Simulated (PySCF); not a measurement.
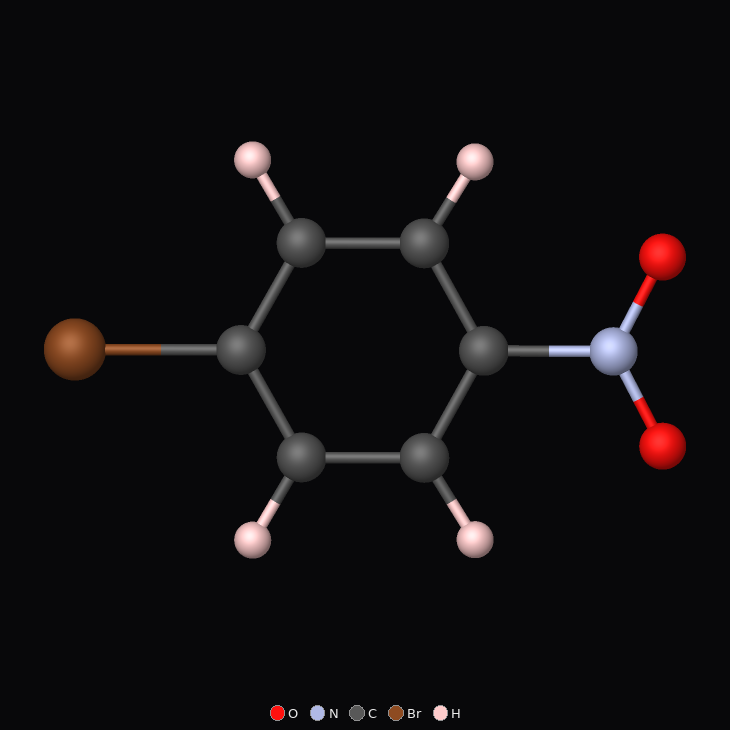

The computed structure is the end point of a PBE0-D3(BJ)/def2-SVP optimisation. No frequency run is at hand to confirm it as a minimum.

Give the structural formula.

SMILES: O=[N+]([O-])c1ccc(Br)cc1

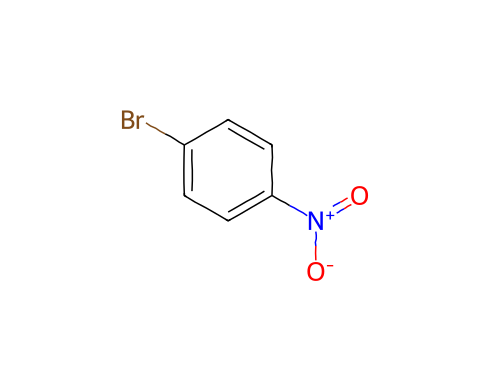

Cost: the PBE0-D3(BJ)/def2-SVP geometry optimisation behind this (14 atoms in its input) took 2.6 min (wall time) on one thread of Arm Neoverse V2, with a peak memory of 0.82 GiB. The host was shared with other jobs.
